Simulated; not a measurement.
System: ZrTi₃O₈, space group Pmm2 (No. 25) (cell built by us, not taken from a database).

Starting cell:
```
CELL_PARAMETERS angstrom
3.70354 0.00000 0.00000
0.00000 6.33448 0.00000
0.00000 0.00000 5.58447
ATOMIC_POSITIONS crystal
Ti 0.00000 0.75080 0.04205
Ti 0.50000 0.00000 0.44156
O 0.50000 0.77764 0.64094
O 0.50000 0.74868 0.16016
O 0.00000 0.00000 0.33049
O 0.00000 0.00000 0.88424
Ti 0.00000 0.24920 0.04205
Zr 0.50000 0.50000 0.47879
O 0.50000 0.22236 0.64094
O 0.50000 0.25132 0.16016
O 0.00000 0.50000 0.32247
O 0.00000 0.50000 0.85615
```

Method: Born effective charges by linear response at the zone centre, in units of the proton charge, Cartesian axes of the given cell; DFT, r2SCAN, plane waves, PAW. Level: r2SCAN, no spin polarisation.

```csv
setting,value
periodic directions,3
potentials,PAW
wave cutoff,500 eV
k mesh,6×4×4
```

What does the calculation give for the mean Born effective charge of each atom? The cases: Ti 1; Ti 2; O 1; O 2; O 3; O 4; Ti 3; Zr; O 5; O 6; O 7; O 8.

Ti 1 and Ti 3 share the largest size, 5.64 e, and the charges add up to 0.00 e. O 4 is the most anisotropic: its diagonal components run from −5.43 to −0.99 e.

| atom | mean Born effective charge (e) | Born charge xx (e) | Born charge zz (e) |
| --- | --- | --- | --- |
| Ti 1 | 5.64 | 5.825 | 3.671 |
| Ti 2 | 5.11 | 5.263 | 3.926 |
| O 1 | −2.71 | −1.210 | −2.157 |
| O 2 | −2.75 | −4.560 | −1.785 |
| O 3 | −2.64 | −4.343 | −1.713 |
| O 4 | −2.65 | −0.994 | −1.533 |
| Ti 3 | 5.64 | 5.825 | 3.671 |
| Zr | 5.47 | 5.179 | 4.144 |
| O 5 | −2.71 | −1.210 | −2.157 |
| O 6 | −2.75 | −4.560 | −1.785 |
| O 7 | −2.65 | −3.804 | −1.896 |
| O 8 | −2.99 | −1.413 | −2.388 |

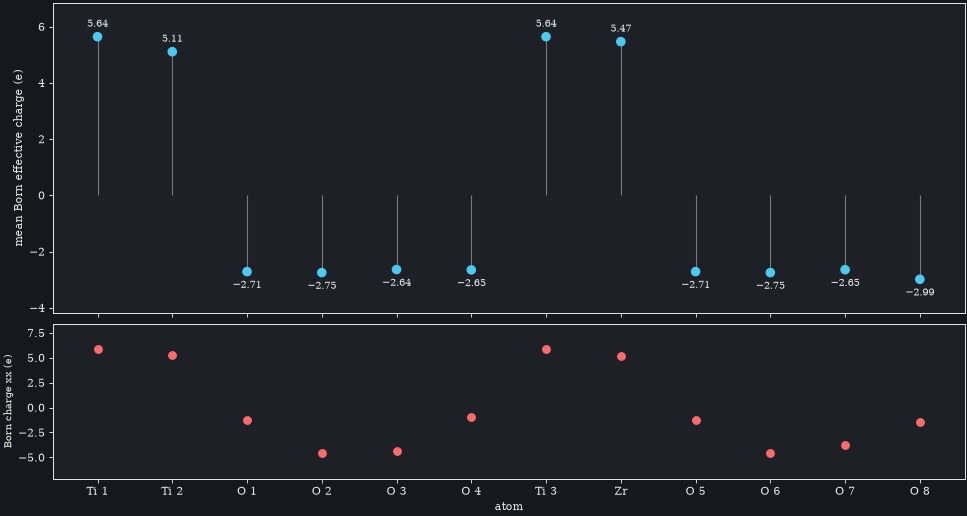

Caveats: empty bands loosely converged; reference bands not vouched for.

Time and hardware: the run behind this (12 atoms in its input) took 54 s of wall time on one NVIDIA H100 GPU, with 2 threads of AMD EPYC 7R13 (Zen 3). The host was shared, so the time is rough. The program was a development build.
